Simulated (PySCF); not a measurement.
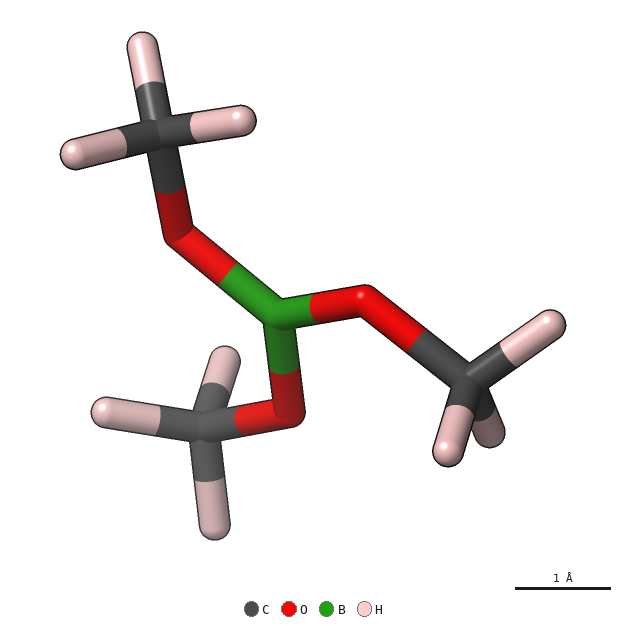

Rendered structure (stick style). Every bond is drawn as one stick, whatever its order.

Computed geometry: GFN2-xTB optimisation. No frequency run is at hand to confirm it as a minimum.

Which formula does it have?

Answer. C3H9BO3, 16 atoms: 3 carbon, 9 hydrogen, 1 boron and 3 oxygen.

Describe its rings.

Answer. It has no ring.

How many bonds of each kind are drawn?

Answer. 9 C–H, 3 C–O, 3 B–O.

Give a SMILES string for it.

Answer. COB(OC)OC

The parts below concern this one geometry. Atoms keep their numbers from picture to picture.

**Geometry**

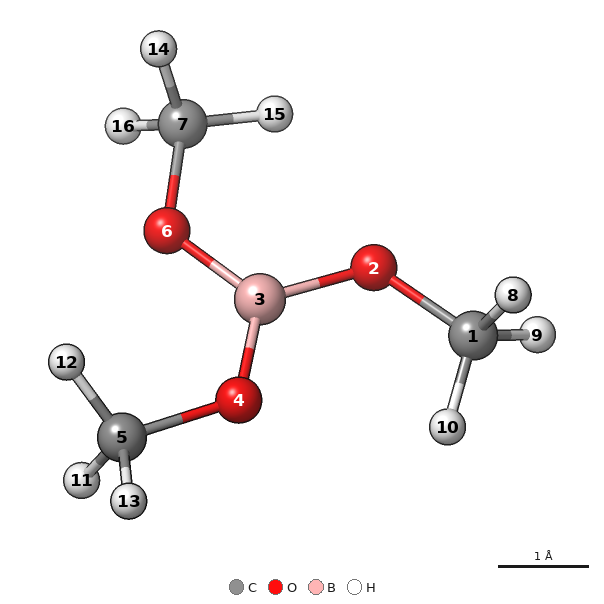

Numbered structure. No frequency run is at hand to confirm it as a minimum.

List the bonds and their lengths.

```csv
bond,length (Å),order
C1–O2,1.411,single
C1–H8,1.093,single
C1–H9,1.092,single
C1–H10,1.090,single
O2–B3,1.363,single
B3–O4,1.365,single
B3–O6,1.362,single
O4–C5,1.411,single
C5–H11,1.093,single
C5–H12,1.091,single
C5–H13,1.090,single
O6–C7,1.412,single
C7–H14,1.093,single
C7–H15,1.090,single
C7–H16,1.092,single
```

**Electronic properties**

No frequency run is at hand to confirm it as a minimum. Level of theory: CAM-B3LYP/def2-SVPD, gas phase (PySCF 2.14.0). Excitations: vertical, linear response.

Computed properties:

- dipole moment: 0.04 D
- HOMO energy (Kohn–Sham orbital): −9.57 eV
- LUMO energy (Kohn–Sham orbital): 0.98 eV
- HOMO–LUMO gap: 10.55 eV
- mean static polarisability: 63.0 bohr³
- lowest vertical singlet excitation: 7.59 eV
- its oscillator strength: 0.000
- brightest of the 8 lowest singlets: 8.51 eV
- its oscillator strength: 0.04

**NMR shielding**

The questions are on isotropic NMR shieldings of the H atoms. No frequency run is at hand to confirm it as a minimum. Properties computed with GIAO PBE0/pcSseg-1 NMR shielding, non-relativistic, gas phase (PySCF 2.14.0).

Give the isotropic NMR shieldings of the H atoms atom by atom.

```json
{"atom": "H8", "σ (ppm)": "28.04"}
{"atom": "H9", "σ (ppm)": "28.04"}
{"atom": "H10", "σ (ppm)": "27.42"}
{"atom": "H11", "σ (ppm)": "28.04"}
{"atom": "H12", "σ (ppm)": "27.68"}
{"atom": "H13", "σ (ppm)": "28.00"}
{"atom": "H14", "σ (ppm)": "28.05"}
{"atom": "H15", "σ (ppm)": "27.27"}
{"atom": "H16", "σ (ppm)": "28.02"}
```

**Charges**

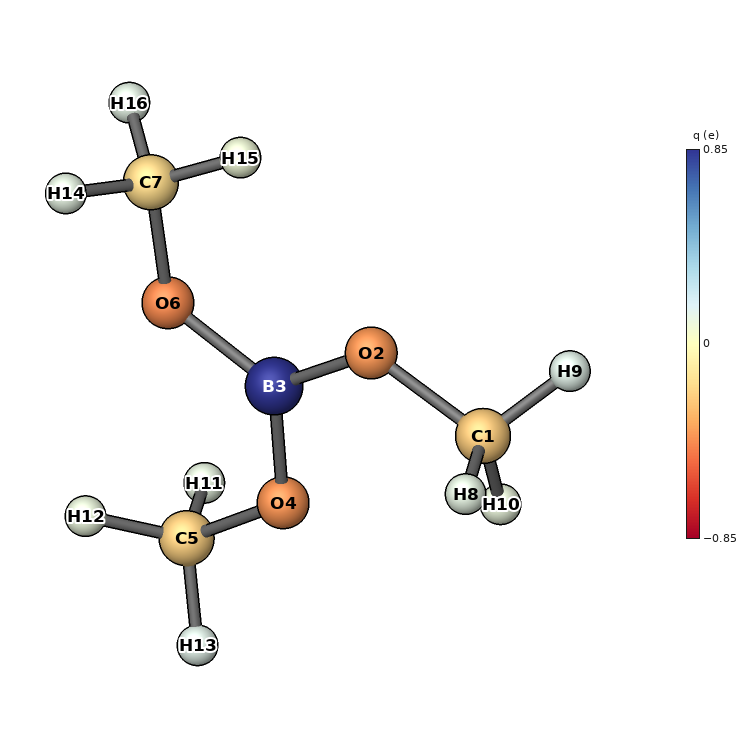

Atoms are coloured by their ESP-fitted charges. No frequency run is at hand to confirm it as a minimum. Method: PBE0/pcSseg-1, gas phase (PySCF 2.14.0).

Give the ESP-fitted charges atom by atom.

```
atom  value (e)
  C1      −0.23
  O2      −0.39
  B3       0.85
  O4      −0.40
  C5      −0.22
  O6      −0.43
  C7      −0.18
  H8       0.12
  H9       0.13
 H10       0.09
 H11       0.11
 H12       0.10
 H13       0.13
 H14       0.12
 H15       0.08
 H16       0.12
```

The geometry is semi-empirical. Around B such bond lengths and angles can be off by a tenth of an ångström or more and by several degrees, and values that hang on the shape move with them.

Wall times with 16 atoms in the input: PBE0/pcSseg-1 NMR shielding, 17 s; TDDFT CAM-B3LYP/def2-SVPD, 40 s. They ran on one thread (processor not recorded). This isn't a like-for-like benchmark.
